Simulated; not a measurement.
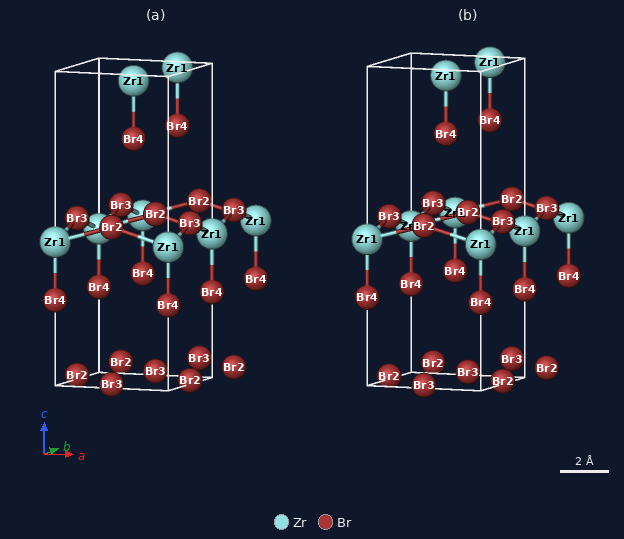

The structure of solid ZrBr$_{3}$ (a generated structure, set up in I4mm) before (left) and after (right) a relaxation, at one scale.

The picture is a ball-and-stick view of the conventional cell (2 times the calculation's cell), repeated 1 × 2 × 1 with one cell outlined, seen slightly off an axis. Lengths and directions refer to the drawn axes.

All numbers below come from DFT PBE, scalar-relativistic, plane waves, PAW.

Input
```yaml
crystal:
  lattice:
    - [-2.5758648316, 2.5758648316, 6.7231943286]
    - [2.5758648316, -2.5758648316, 6.7231943286]
    - [2.5758648316, 2.5758648316, -6.7231943286]
  atoms:
    - { symbol: Zr, position: [0.4571959401, 0.4571959401, 0.0] }
    - { symbol: Br, position: [0.5122477505, 0.0122477505, 0.5] }
    - { symbol: Br, position: [0.0122477505, 0.5122477505, 0.5] }
    - { symbol: Br, position: [0.2724419788, 0.2724419788, 0.0] }
basis:
  ecutwfc: 420
kpoints:
  mp_grid: { grid: [12, 12, 12] }
hamiltonian:
  xc: pbe
scf:
  occupations: { method: gaussian, width: 0.1 }
output:
  forces: true
  stress: true
  eigenvalues: true
relax:
  adjacent_minimum: "off"
  f_tol: 0.01
  max_steps: 80
  cell: { stress_tol: 0.05 }
```

Command:
```bash
dft run input.yaml --threads 1 --pin off --max-ram 2560MiB --backend cpu --events-out ev --progress --plain --runs-dir out
```

**Describe what moved and what it gained.**

The run was cut off at its time limit before the relaxation converged, so the last structure is only a point on the way. Br4 moves most relative to the cell: 0.058 Å along +c. Largest moves by element: Br 0.058 Å, Zr 0.017 Å. The drawn cell changes as follows: a = b 5.152 → 5.174 Å (+0.4 %), c 13.446 → 13.661 Å (+1.6 %); the volume changes by +2.5 %. The space group stays I4mm (No. 107). After 4 geometry steps the energy has fallen by 0.5 meV per atom. The largest force component goes from 0.04 to 0.0078 eV/Å. Pressure: 0.06 GPa at the start and 0.00 GPa at the end.

Limits of the set-up: layers or molecules are held without a dispersion correction, so their spacing is unreliable.

Timing: the PBE cell relaxation behind this (4 atoms in its input) was stopped at its time limit after 12 min of wall time on one thread of Intel Xeon at 2.5 GHz (Skylake/Cascade Lake), with a peak memory of 0.8 GiB. The host was shared, so the time is rough. The program was a development build.
